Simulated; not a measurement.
# Sn3H: a trial structure relaxed, part 2 of 3

Aim: relax Sn3H from this start, AlF3 type (R-3c, No. 167), and see where it ends.

DFT PBE, scalar-relativistic, plane waves, PAW. Earlier steps stand in the parts before.

**3. The relaxation**

input.yaml

```yaml
crystal:
  lattice:
    - [3.1486475338, 1.8178725011, 5.298808023]
    - [-3.1486475338, 1.8178725011, 5.298808023]
    - [0.0, -3.6357450024, 5.298808023]
  atoms:
    - { symbol: Sn, position: [0.1775, 0.3225, 0.75] }
    - { symbol: Sn, position: [0.75, 0.1775, 0.3225] }
    - { symbol: Sn, position: [0.3225, 0.75, 0.1775] }
    - { symbol: Sn, position: [0.8225, 0.6775, 0.25] }
    - { symbol: Sn, position: [0.25, 0.8225, 0.6775] }
    - { symbol: Sn, position: [0.6775, 0.25, 0.8225] }
    - { symbol: H, position: [0.5, 0.5, 0.5] }
    - { symbol: H, position: [0.0, 0.0, 0.0] }
basis:
  ecutwfc: 420
kpoints:
  mp_grid: { grid: [6, 6, 6] }
hamiltonian:
  xc: pbe
scf:
  occupations: { method: gaussian, width: 0.1 }
output:
  forces: true
  stress: true
  eigenvalues: true
  write_density: true
  write_potential: true
  elf: true
  volumetric_format: npy
relax:
  adjacent_minimum: "off"
  f_tol: 0.01
  max_steps: 80
  cell: { stress_tol: 0.05 }
```

On the command line:

```
dft run input.yaml --threads 1 --pin off --max-ram 2560MiB --backend cpu --events-out ev --progress --plain --runs-dir out
```

Standard output:

```text
Warning: RAYON_NUM_THREADS=1 ignored (pool sized by the plan → 1); use --threads N
Engine: dft, aarch64-unknown-linux-gnu
Pseudopotentials: kind: paw
Pseudopotential: Sn, paw, valence charge 14, recommended cutoff 420 eV (normal), Sn.paw
Pseudopotential: H, paw, valence charge 1, recommended cutoff 420 eV (normal), H.paw
Functional definition: PBE
  parameter kappa = 0.804
  parameter beta = 0.06672455060314922
  exchange = pbe_x(kappa = kappa, mu = beta*pi^2/3)
  correlation = pbe_c(beta = beta)
Crystal: 8 atoms, lattice volume = 181.977 Å³
Basis set: ecut = 420 eV, 3557 PW (Γ), exchange–correlation on 90×90×90 points (8 copies of the dense FFT grid, shifted against one another)
Bands: 52, of which v1, the nominal top of the filled ones, is band 43 counted from 1 (42 counted from 0)
Symmetry: 12 space group operations
Space group: R-3c (ITA 167), of the structure as read, at distance tolerance 5.7e-5 Å
k-points: 32 of 216
Non-local potential: Sn, projectors of the file, l = 0: 2, l = 1: 2, l = 2: 2, l = 3: 2
Non-local potential: H, projectors of the file, l = 0: 2, l = 1: 1
PAW form: soft (Blöchl's): semilocal exchange-correlation on the pseudo side does not see the compensation charge
PAW one-centre angular grid: Sn, 590 points (default); XC on 64 Gauss nodes
PAW one-centre angular grid: H, 110 points (default); XC on 64 Gauss nodes
Initial density: superposition of atomic densities (neutral atoms: chi_scale 0, normalization atom), corrected by the library's trained network
Initial wavefunctions: pseudopotential atomic-orbital guess
Functional: x = pbe(κ = 0.804, μ = 0.2195149727645171), c = pbe(β = 0.06672455060314922)
SCF iter   1: F=—  HF=-36173.776515 eV  |F-HF|=—  |Δ(HF+E_count)|=         —  Δρ=1.78e-3  dr2=8.80e-3  ethr=1.77e-3  ⟨swp⟩=6.3  Hψ=6387  notcnv=0  defer=3
preconditioner: auto → LDOS  [metal: Δε(μ)=0.020 eV  Ē_g=18.847 eV  σ=0.100 eV  W_gap=0.11  n_scr=52 (ndim 8)  ℏωp=25.5 eV  f_vac=0.015  D(μ)=2.96/eV (n_scr^D=14)  β→1.0]
SCF iter   2: F=—  HF=-36173.772583 eV  |F-HF|=—  |Δ(HF+E_count)|=   3.93e-3  Δρ=1.06e-3  dr2=1.75e-3  ethr=1.02e-5  ⟨swp⟩=2.0  Hψ=3306  notcnv=0  defer=7
SCF iter   3: F=—  HF=-36173.771808 eV  |F-HF|=—  |Δ(HF+E_count)|=   7.75e-4  Δρ=3.23e-4  dr2=1.63e-4  ethr=2.03e-6  ⟨swp⟩=2.0  Hψ=2969  notcnv=0  defer=7
SCF iter   4: F=—  HF=-36173.771760 eV  |F-HF|=—  |Δ(HF+E_count)|=   4.79e-5  Δρ=5.71e-5  dr2=7.69e-6  ethr=1.89e-7  ⟨swp⟩=2.0  Hψ=2968  notcnv=0  defer=7
SCF iter   5: F=—  HF=-36173.771794 eV  |F-HF|=—  |Δ(HF+E_count)|=   3.39e-5  Δρ=2.76e-5  dr2=1.47e-6  ethr=8.95e-9  ⟨swp⟩=2.0  Hψ=2950  notcnv=0  defer=7
SCF iter   6: F=-36173.771793 eV  HF=-36173.771793 eV  |F-HF|=4.56e-8  |Δ(HF+E_count)|=   4.74e-7  Δρ=7.05e-6  dr2=6.53e-8  ethr=1.16e-10  ⟨swp⟩=13.0  Hψ=13529  notcnv=0
SCF 1 converged in 6 iterations: F = -36173.771793 eV  dr2 = 6.53e-8
relax step   1: F+E_penalty+E_count = -36173.77179326 eV  Δ(F+E_penalty+E_count) = +0.000e0 eV  max|allowed force component| = 2.210e-1 eV/Å  Δτ_max = 0.0000 Å  P = +3.516 GPa  Ω = 181.977 Å³  (6 SCF iters, dr2 threshold 1.00e-7 eV, accepted)
Crystal: 8 atoms, lattice volume = 208.115 Å³
Basis set: ecut = 420 eV, 4057 PW (Γ), exchange–correlation on 90×90×90 points (8 copies of the dense FFT grid, shifted against one another)
Initial density: handed on by an earlier stage of this run
Initial wavefunctions: those handed on with the density
iter 1 solved again at ethr=1.34e-4 eV; its pass at ethr=3.10e-3 eV (dr2=1.15e-1 eV) is discarded
SCF iter   1: F=—  HF=-36173.835964 eV  |F-HF|=—  |Δ(HF+E_count)|=         —  Δρ=6.27e-3  dr2=1.16e-1  ethr=1.34e-4  ⟨swp⟩=1.1  Hψ=9928  notcnv=0
preconditioner: auto → LDOS  [metal: Δε(μ)=0.054 eV  Ē_g=18.461 eV  σ=0.100 eV  W_gap=0.30  n_scr=58 (ndim 8)  ℏωp=23.9 eV  f_vac=0.020  D(μ)=2.37/eV (n_scr^D=14)  β→1.0]
SCF iter   2: F=—  HF=-36173.810330 eV  |F-HF|=—  |Δ(HF+E_count)|=   2.56e-2  Δρ=1.31e-3  dr2=4.89e-3  ethr=1.34e-4  ⟨swp⟩=2.0  Hψ=2315  notcnv=0
SCF iter   3: F=—  HF=-36173.809408 eV  |F-HF|=—  |Δ(HF+E_count)|=   9.23e-4  Δρ=4.21e-4  dr2=3.96e-4  ethr=5.69e-6  ⟨swp⟩=2.0  Hψ=3079  notcnv=0
SCF iter   4: F=—  HF=-36173.809314 eV  |F-HF|=—  |Δ(HF+E_count)|=   9.40e-5  Δρ=1.25e-4  dr2=3.66e-5  ethr=4.61e-7  ⟨swp⟩=2.0  Hψ=3037  notcnv=0
SCF iter   5: F=—  HF=-36173.809310 eV  |F-HF|=—  |Δ(HF+E_count)|=   3.84e-6  Δρ=3.51e-5  dr2=2.63e-6  ethr=4.26e-8  ⟨swp⟩=2.0  Hψ=3035  notcnv=0
SCF iter   6: F=-36173.809310 eV  HF=-36173.809310 eV  |F-HF|=2.13e-8  |Δ(HF+E_count)|=   2.98e-7  Δρ=6.67e-6  dr2=1.09e-7  ethr=9.30e-10  ⟨swp⟩=12.6  Hψ=14129  notcnv=0
SCF 2 converged in 6 iterations: F = -36173.809310 eV  dr2 = 1.09e-7
relax step   2: F+E_penalty+E_count = -36173.80930959 eV  Δ(F+E_penalty+E_count) = -3.752e-2 eV  max|allowed force component| = 1.778e-2 eV/Å  Δτ_max = 0.1639 Å  P = -3.211 GPa  Ω = 208.115 Å³  energy of the carried Pulay correction = -8.481e-3 eV  (6 SCF iters, dr2 threshold 8.00e-7 eV, accepted)
Crystal: 8 atoms, lattice volume = 187.690 Å³
Basis set: ecut = 420 eV, 3701 PW (Γ), exchange–correlation on 90×90×90 points (8 copies of the dense FFT grid, shifted against one another)
iter 1 solved again at ethr=2.27e-5 eV; its pass at ethr=3.10e-3 eV (dr2=1.95e-2 eV) is discarded
SCF iter   1: F=—  HF=-36174.212140 eV  |F-HF|=—  |Δ(HF+E_count)|=         —  Δρ=3.18e-3  dr2=1.96e-2  ethr=2.27e-5  ⟨swp⟩=2.0  Hψ=10194  notcnv=0
preconditioner: auto → Kerker (q_TF=auto, 2.396 Å⁻¹)  [metal: Δε(μ)=0.049 eV  Ē_g=18.547 eV  σ=0.100 eV  W_gap=0.26  n_scr=52 (ndim 8)  ℏωp=25.1 eV  f_vac=0.000  D(μ)=4.17/eV (n_scr^D=26)]
SCF iter   2: F=—  HF=-36174.210466 eV  |F-HF|=—  |Δ(HF+E_count)|=   1.67e-3  Δρ=2.03e-3  dr2=8.16e-3  ethr=2.27e-5  ⟨swp⟩=1.0  Hψ=1665  notcnv=0
SCF iter   3: F=—  HF=-36174.209771 eV  |F-HF|=—  |Δ(HF+E_count)|=   6.95e-4  Δρ=3.37e-4  dr2=3.78e-4  ethr=9.49e-6  ⟨swp⟩=2.2  Hψ=2003  notcnv=0
SCF iter   4: F=—  HF=-36174.209788 eV  |F-HF|=—  |Δ(HF+E_count)|=   1.76e-5  Δρ=1.06e-4  dr2=5.62e-5  ethr=4.40e-7  ⟨swp⟩=3.0  Hψ=3160  notcnv=0
SCF iter   5: F=—  HF=-36174.209786 eV  |F-HF|=—  |Δ(HF+E_count)|=   2.46e-6  Δρ=4.41e-5  dr2=9.09e-6  ethr=6.53e-8  ⟨swp⟩=2.2  Hψ=1909  notcnv=0
SCF iter   6: F=-36174.209787 eV  HF=-36174.209787 eV  |F-HF|=8.49e-8  |Δ(HF+E_count)|=   5.25e-7  Δρ=1.12e-5  dr2=3.07e-7  ethr=9.30e-10  ⟨swp⟩=9.7  Hψ=12144  notcnv=0
SCF 3 converged in 6 iterations: F = -36174.209787 eV  dr2 = 3.07e-7
relax step   3: F+E_penalty+E_count = -36174.20978663 eV  Δ(F+E_penalty+E_count) = -4.005e-1 eV  max|allowed force component| = 1.616e-1 eV/Å  Δτ_max = 0.1951 Å  P = -1.289 GPa  Ω = 187.690 Å³  energy of the carried Pulay correction = -1.956e-3 eV  (6 SCF iters, dr2 threshold 8.00e-7 eV, accepted)
[... 11 lines left out ...]
relax step   4: F+E_penalty+E_count = -36174.50608964 eV  Δ(F+E_penalty+E_count) = -2.963e-1 eV  max|allowed force component| = 1.808e-1 eV/Å  Δτ_max = 0.1954 Å  P = +0.010 GPa  Ω = 175.920 Å³  energy of the carried Pulay correction = +2.142e-3 eV  (6 SCF iters, dr2 threshold 8.00e-7 eV, accepted)
[... 11 lines left out ...]
relax step   5: F+E_penalty+E_count = -36174.57405923 eV  Δ(F+E_penalty+E_count) = -6.797e-2 eV  max|allowed force component| = 1.824e-1 eV/Å  Δτ_max = 0.1953 Å  P = +1.607 GPa  Ω = 169.299 Å³  energy of the carried Pulay correction = +4.568e-3 eV  (6 SCF iters, dr2 threshold 8.00e-7 eV, accepted)
[... 10 lines left out ...]
relax step   6: F+E_penalty+E_count = -36174.62089247 eV  Δ(F+E_penalty+E_count) = -4.683e-2 eV  max|allowed force component| = 2.305e-2 eV/Å  Δτ_max = 0.0621 Å  P = -0.162 GPa  Ω = 174.712 Å³  energy of the carried Pulay correction = +2.578e-3 eV  (5 SCF iters, dr2 threshold 8.00e-7 eV, accepted)
[... 10 lines left out ...]
relax step   7: F+E_penalty+E_count = -36174.62203420 eV  Δ(F+E_penalty+E_count) = -1.142e-3 eV  max|allowed force component| = 4.062e-4 eV/Å  Δτ_max = 0.0092 Å  P = -0.001 GPa  Ω = 174.139 Å³  energy of the carried Pulay correction = +2.785e-3 eV  (5 SCF iters, dr2 threshold 8.56e-8 eV, accepted)
Initial wavefunctions: pseudopotential atomic-orbital guess (no wavefunctions were taken with the density)
iter 1 solved again at ethr=6.76e-7 eV; its pass at ethr=3.10e-3 eV (dr2=5.82e-4 eV) is discarded
SCF iter   1: F=—  HF=-36174.620156 eV  |F-HF|=—  |Δ(HF+E_count)|=         —  Δρ=6.52e-5  dr2=9.24e-7  ethr=6.76e-7  ⟨swp⟩=3.0  Hψ=9891  notcnv=0
eigensolver tolerance schedule: the retry pair's looser diagonalisation over-reported the residual by 628.41 of it (diagonalisation noise at 0.16 of the residual, at the tolerance the schedule requests for it); recorded, not acted on — ethr = c·dr2/N_el stays at c = 1.0e-1
preconditioner: auto → Kerker (q_TF=auto, 2.426 Å⁻¹)  [metal: Δε(μ)=0.043 eV  Ē_g=18.690 eV  σ=0.100 eV  W_gap=0.24  n_scr=52 (ndim 8)  ℏωp=26.1 eV  f_vac=0.000  D(μ)=2.75/eV (n_scr^D=14)]
SCF iter   2: F=—  HF=-36174.620190 eV  |F-HF|=—  |Δ(HF+E_count)|=   3.47e-5  Δρ=3.42e-5  dr2=2.41e-7  ethr=1.07e-9  ⟨swp⟩=3.0  Hψ=3242  notcnv=0
SCF iter   3: F=—  HF=-36174.620193 eV  |F-HF|=—  |Δ(HF+E_count)|=   2.21e-6  Δρ=4.67e-6  dr2=1.23e-8  ethr=2.80e-10  ⟨swp⟩=2.0  Hψ=3048  notcnv=0
SCF iter   4: F=—  HF=-36174.620193 eV  |F-HF|=—  |Δ(HF+E_count)|=   2.20e-8  Δρ=5.89e-7  dr2=2.69e-10  ethr=1.43e-11  ⟨swp⟩=2.0  Hψ=3051  notcnv=0
SCF iter   5: F=-36174.620193 eV  HF=-36174.620193 eV  |F-HF|=7.28e-12  |Δ(HF+E_count)|=  3.71e-10  Δρ=1.86e-7  dr2=4.54e-11  ethr=1.00e-12  ⟨swp⟩=8.3  Hψ=8494  notcnv=0
SCF 8 converged in 5 iterations: F = -36174.620193 eV  dr2 = 4.54e-11
relax step   8: F+E_penalty+E_count = -36174.62019272 eV  Δ(F+E_penalty+E_count) = +1.841e-3 eV  max|allowed force component| = 7.383e-4 eV/Å  Δτ_max = 0.0000 Å  P = -0.019 GPa  Ω = 174.139 Å³  stress off target by 2.53e-2 GPa  SCF on the basis re-selected at this cell (its energy is not comparable with the rows above)  (5 SCF iters)
basis re-selected at this cell: Δ(F+E_penalty+E_count) = +1.841e-3 eV, ΔP = -0.017 GPa vs the last step (what re-selecting the basis moved, of the pressure what is left beyond the Pulay correction that the steps carried, after the strain that the cell walked since its last selection, with what the two solves' SCF thresholds leave and, on support functions, any second-order correction that the steps lacked; it is no measure of the basis error at this ecutwfc). This SCF's stress stands 2.53e-2 GPa from its target on what of the cell is left free (relax.cell.stress_tol is 5.00e-2 GPa) and its largest allowed force component is 7.38e-4 eV/Å (relax.f_tol is 1.00e-2 eV/Å): within both
SCF converged after 5 iterations
Free energy (F): -36174.620193 eV
Harris-Foulkes:  -36174.620193 eV  (|F-HF|=7.28e-12)
Internal energy: -36174.606436 eV  (E = F + TS)
E sigma→0 (E₀):  -36174.613314 eV
Entropy (-TS):   -0.013757 eV (-1.720 meV/atom)
Fermi energy:    10.233454 eV
--- Per-component energies (eV) ---
  E_band       = -532.891117
  E_kinetic    = 1138.422982
  E_local      = -5128.469849  (includes V_loc(G=0)·N_el)
  E_nonlocal   = -194.259749
  E_hartree    = 3182.427605
  E_xc         = -2314.558551
  E_vxc        = -599.860106  (∫ρ·V_xc dr)
  E_paw        = -24806.988199  (= ΣΔE_a)
  E_vpaw       = -2113.578131  (= ΣTr[D̂ρ^β])
  E_aug_tail   = -0.001966  (compensation charges beyond the density's cutoff)
  E_ewald      = -8051.178710
  E_smearing   = -0.013757  (= −TS)
  E_closure    = 0.000000  (closes the sum)
  Σ components = -36174.620193   (vs F -36174.620193, Δ=0.00e0)
--- Forces (eV/Å), atoms counted from 1 ---
  atom   1  Sn     0.00073833    -0.00000000    -0.00000000
  atom   2  Sn    -0.00036916     0.00063941     0.00000000
  atom   3  Sn    -0.00036916    -0.00063941    -0.00000000
  atom   4  Sn    -0.00073833     0.00000000    -0.00000000
  atom   5  Sn     0.00036916    -0.00063941    -0.00000000
  atom   6  Sn     0.00036916     0.00063941     0.00000000
  atom   7  H     -0.00000000    -0.00000000    -0.00000000
  atom   8  H      0.00000000    -0.00000000    -0.00000000
  max |Σ_I F_I| component: 2.78e-17 eV/Å
--- Stress (GPa, compression-positive) ---
       -0.015259       0.000000       0.000000
        0.000000      -0.015259       0.000000
        0.000000       0.000000      -0.025336
  P = ⅓ Tr σ = -0.0186 GPa (-0.186 kbar)
--- Band table (eV; the first three rows and the last of 32) ---
  k-point 0: bands = ["-11.3768", "-11.3768", "-11.3760", "-11.3752", "-11.3752", "-11.3634", "-11.3601", "-11.3438", "-11.3438", "-11.3397", "-11.3368", "-11.3368", "-11.3279", "-11.3279", "-11.3221", "-11.3060", "-11.3060", "-11.2995", "-11.2973", "-11.2869", "-11.2869", "-11.2679", "-11.2590", "-11.2571", "-11.2429", "-11.2429", "-11.2365", "-11.2365", "-11.2055", "-11.2055", "-0.9191", "4.0273", "4.2875", "4.3495", "4.3495", "4.5706", "4.5706", "6.6012", "6.7005", "7.2902", "7.5609", "7.5609", "7.7340", "7.7340", "9.5793", "12.9303", "14.1561", "14.1561", "14.4527", "14.4527", "14.7300", "14.7300"]
  k-point 1: bands = ["-11.3893", "-11.3804", "-11.3796", "-11.3759", "-11.3676", "-11.3603", "-11.3540", "-11.3508", "-11.3457", "-11.3397", "-11.3372", "-11.3316", "-11.3292", "-11.3275", "-11.3269", "-11.3182", "-11.3114", "-11.2992", "-11.2906", "-11.2901", "-11.2748", "-11.2652", "-11.2575", "-11.2484", "-11.2409", "-11.2404", "-11.2389", "-11.2338", "-11.2077", "-11.2048", "-0.7501", "3.1464", "3.7724", "4.0400", "4.4491", "4.7417", "5.1121", "6.2625", "6.5254", "7.3142", "7.3517", "8.4357", "8.5703", "8.9521", "10.3745", "11.9968", "13.2534", "13.2871", "14.0914", "14.2743", "14.6252", "15.3119"]
  k-point 2: bands = ["-11.3952", "-11.3881", "-11.3807", "-11.3786", "-11.3674", "-11.3656", "-11.3615", "-11.3576", "-11.3543", "-11.3524", "-11.3445", "-11.3350", "-11.3238", "-11.3222", "-11.3125", "-11.3058", "-11.3030", "-11.2974", "-11.2938", "-11.2828", "-11.2767", "-11.2563", "-11.2529", "-11.2448", "-11.2445", "-11.2413", "-11.2290", "-11.2259", "-11.2134", "-11.2083", "-0.2431", "1.7544", "3.6483", "3.8230", "4.2444", "4.4059", "5.5121", "5.9632", "6.6908", "7.5562", "8.3335", "9.6122", "10.5666", "10.6461", "10.6559", "11.3399", "11.6814", "12.3007", "14.0381", "14.1988", "14.4801", "14.8590"]
  k-point 31: bands = ["-11.4035", "-11.4035", "-11.3645", "-11.3645", "-11.3645", "-11.3645", "-11.3514", "-11.3514", "-11.3514", "-11.3514", "-11.3461", "-11.3461", "-11.3131", "-11.3131", "-11.3058", "-11.3058", "-11.3058", "-11.3058", "-11.2744", "-11.2744", "-11.2660", "-11.2660", "-11.2660", "-11.2660", "-11.2320", "-11.2320", "-11.2320", "-11.2320", "-11.2306", "-11.2306", "0.4281", "0.4281", "4.1909", "4.1909", "4.1909", "4.1909", "5.4731", "5.4731", "8.8084", "8.8084", "8.8084", "8.8084", "9.6254", "9.6254", "11.6154", "11.6154", "12.3316", "12.3316", "12.3316", "12.3316", "12.9938", "12.9938"]
--- Relaxed structure (7 steps of the walk, 7 accepted, 1 SCFs on fresh bases) ---
  F+E_penalty+E_count = -36174.62019272 eV   max|allowed force component| = 7.383e-4 eV/Å   (the final SCF, on the basis selected at the relaxed cell)
  cell:  # Å, volume = 174.1394 Å³
    - [3.062118890904776, 1.7679151659207848, 5.361203617261188]
    - [-3.062118890904776, 1.7679151659207848, 5.361203617261188]
    - [9.81503835102542e-34, -3.5358303319427473, 5.361203617227823]
  atoms:
    - { symbol: Sn, position: [0.066855723868181, 0.4331442761318189, 0.75] }
    - { symbol: Sn, position: [0.7500000000000002, 0.06685572386818112, 0.4331442761318191] }
    - { symbol: Sn, position: [0.4331442761318187, 0.7499999999999998, 0.06685572386818084] }
    - { symbol: Sn, position: [0.9331442761318188, 0.566855723868181, 0.24999999999999994] }
    - { symbol: Sn, position: [0.24999999999999994, 0.9331442761318189, 0.5668557238681811] }
    - { symbol: Sn, position: [0.5668557238681811, 0.2499999999999999, 0.9331442761318188] }
    - { symbol: H, position: [0.49999999999999994, 0.49999999999999994, 0.49999999999999994] }
    - { symbol: H, position: [4.975842352629837e-19, 2.0471097772253578e-18, -2.544694012500052e-18] }
```

It took 2.7 min on 1 thread of Arm Neoverse V1, shared host; peak memory 0.57 GiB.

Relaxation path:

| step | energy from step 1 (eV/cell) | largest force component (eV/Å) | pressure (GPa) | volume (Å³) |
| --- | --- | --- | --- | --- |
| 1 | 0.0000 | 0.2210 | 3.52 | 181.98 |
| 2 | -0.0375 | 0.0178 | -3.21 | 208.12 |
| 3 | -0.4380 | 0.1616 | -1.29 | 187.69 |
| 4 | -0.7343 | 0.1808 | 0.01 | 175.92 |
| 5 | -0.8023 | 0.1824 | 1.61 | 169.30 |
| 6 | -0.8491 | 0.0231 | -0.16 | 174.71 |
| 7 | -0.8502 | 0.0004 | 0.00 | 174.14 |
| 8 | -0.8484 | 0.0007 | -0.02 | 174.14 |

Step 1 is the start. Step 8 repeats the geometry before it on a plane-wave basis chosen anew for that cell, so its energy need not be comparable with the rows above.

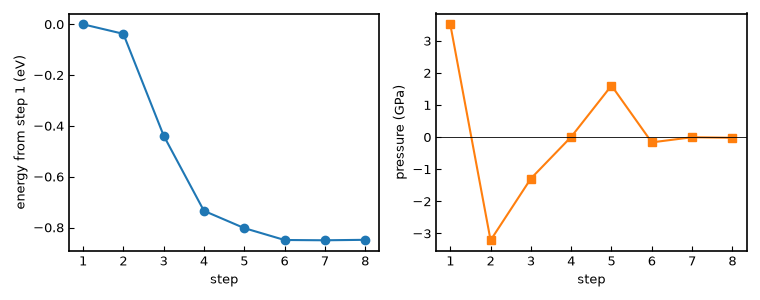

Energy and pressure along the relaxation.

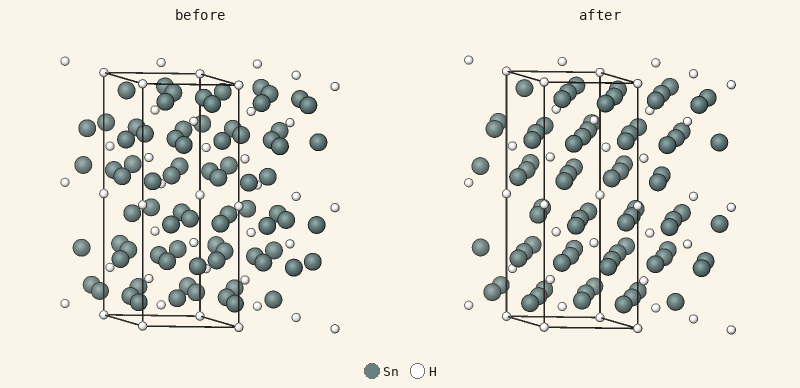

The structure before (left) and after (right) the relaxation, drawn at the same scale.

Lengths and angles in the start's conventional setting:

|  | before | after | change |
| --- | --- | --- | --- |
| a (Å) | 6.297 | 6.124 | -2.7 % |
| b (Å) | 6.297 | 6.124 | -2.7 % |
| c (Å) | 15.896 | 16.084 | +1.2 % |
| volume (Å³/atom) | 22.75 | 21.77 | -4.3 % |
| shortest distance (Å) | 2.295 | 2.486 | +8.3 % |
| space group (0.01 Å) | R-3c | R-3c | same |

The run keeps the 12 symmetry operations of the start, so it could not have lowered the symmetry.

Axes a, b and c in the maps are those of this run's conventional cell (a, b, c = 6.124, 6.124, 16.084 Å).

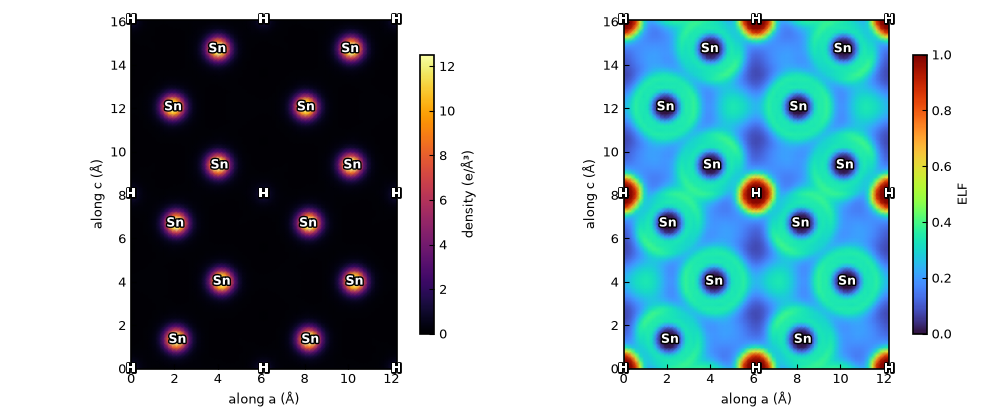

Density (left) and ELF (right) in a lattice plane of the grid's cell (edges 6.12 and 16.08 Å, at 0.000 of the third edge), which holds Sn and H. Only atoms in the plane are labelled; the density scale stops at 12.52 e/Å³. Both are smooth fields of the valence electrons: close to the nuclei they are not physical.

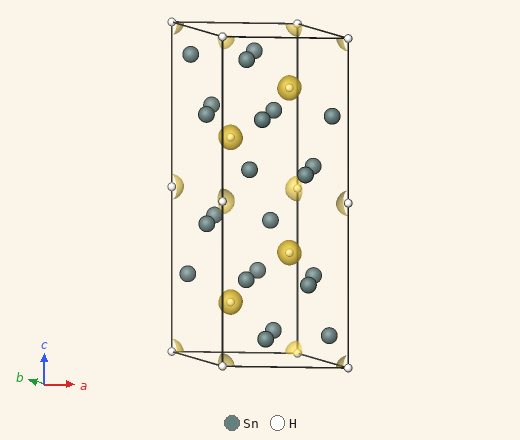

Surface of ELF = 0.85, drawn in one cell.

Maxima of ELF outside the ion cores: 1.00 at H.

(Part 2 of 3 ends here.)
